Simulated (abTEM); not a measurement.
# Simulated microscope pictures of Mn₃CGe along [110]

Mn₃CGe, cubic, space group Pm3̄m (No. 221), with a = 3.801 Å. Multislice simulation (abTEM) with 300 keV electrons focused to a probe of 18 mrad half-angle, through 43 Å of crystal along [110], with the atoms at rest. The potential is that of free atoms plus the change by bonding from a density by PBE in GPAW (a 550 eV cutoff and 6 × 6 × 6 k-points). The annular bright-field detector collects from 9 to 18 mrad. Columns that are equal by symmetry are averaged.

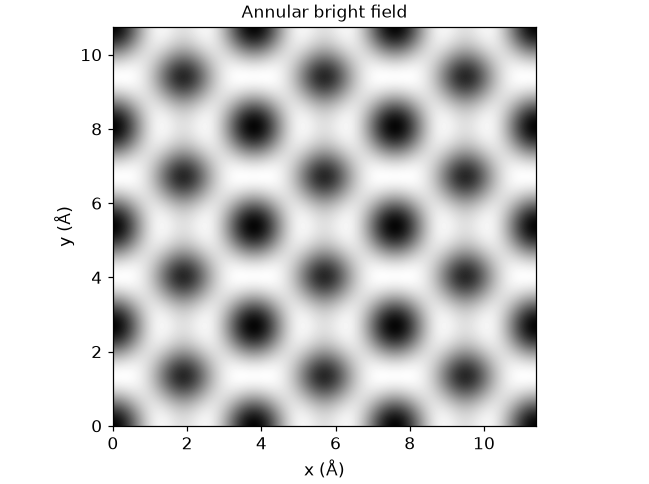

In the annular bright field atoms are dark: the Ge/Mn column lies about 21 % under the open gap, Mn about 18 % and C about 2 %. In the length of one repeat the Ge/Mn column holds two atoms and the C column one.

The run says nothing on whether this crystal structure is the stable one.

Cost of the run (abTEM, STEM image, Mn3GeC): 12 s of wall time on 1 thread of Arm Neoverse V2, shared host.
